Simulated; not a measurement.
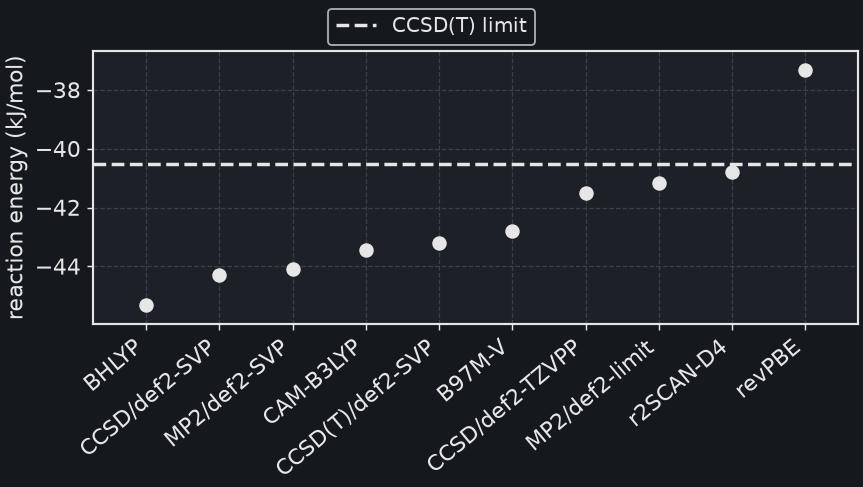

Electronic reaction energy of AlH₂SeF ([F][AlH][SeH]) + HBr (Br) → AlHBrF ([F][AlH][Br]) + H₂Se ([SeH2]) (SMILES in brackets) at several levels (functionals in def2-TZVPP unless a basis is named), isolated molecules at PBE0-D4 triple-zeta geometries, minima by their frequencies, no zero-point or thermal terms. The line is frozen-core CCSD(T) at the basis limit (MP2 extrapolated from triple and quadruple zeta, plus CCSD(T) less MP2 in a smaller set). No dispersion term is added to BHLYP, CAM-B3LYP and revPBE. The distance of CCSD/def2-SVP, MP2/def2-SVP, CCSD(T)/def2-SVP and CCSD/def2-TZVPP to the limit includes basis error.

Q: Which level comes closest to the line (CCSD(T) limit), and which misses most?

A: Closest r2SCAN-D4 (−40.8 kJ/mol), against −40.5 kJ/mol; farthest BHLYP (−45.3 kJ/mol).

Q: Give the values.

A:
```tsv
level	kJ/mol	less CCSD(T) limit
BHLYP	−45.3	−4.8
CCSD/def2-SVP	−44.3	−3.8
MP2/def2-SVP	−44.1	−3.6
CAM-B3LYP	−43.5	−3.0
CCSD(T)/def2-SVP	−43.2	−2.7
B97M-V	−42.8	−2.3
CCSD/def2-TZVPP	−41.5	−1.0
MP2/def2-limit	−41.2	−0.7
r2SCAN-D4	−40.8	−0.3
revPBE	−37.3	3.2
CCSD(T) limit	−40.5	0.0
```

Known limits of this run: no scalar relativity up to krypton; outer-core shells are correlated without core-valence functions, which makes the correlated values less sure.
